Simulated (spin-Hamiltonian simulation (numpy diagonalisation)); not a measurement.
# What a higher frequency does to the EPR of Cr⁵⁺

Powder spectra of Cr⁵⁺, simulated with one spin Hamiltonian at two microwave frequencies and drawn against g in place of the field. Parameters: spin S = 1/2; g = 1.9504, 1.9518 and 1.9863 along x, y and z; A⊥(⁵³Cr) = 32.4 MHz and A∥(⁵³Cr) = 85.3 MHz (enriched in ⁵³Cr). The lines are 0.8 mT wide (peak to peak).

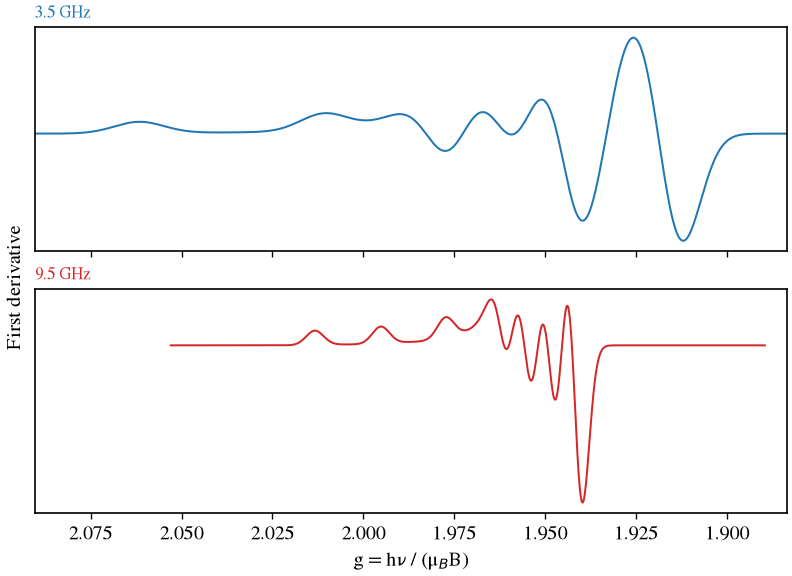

On this scale the two ends of the g tensor, 1.9863 and 1.9504, stay in place. In field they move apart in proportion to the frequency: 2.32 mT at 3.5 GHz and 6.29 mT at 9.5 GHz. The hyperfine splitting by ⁵³Cr is about the same in field at each frequency, so on the g scale it shrinks as the frequency grows.
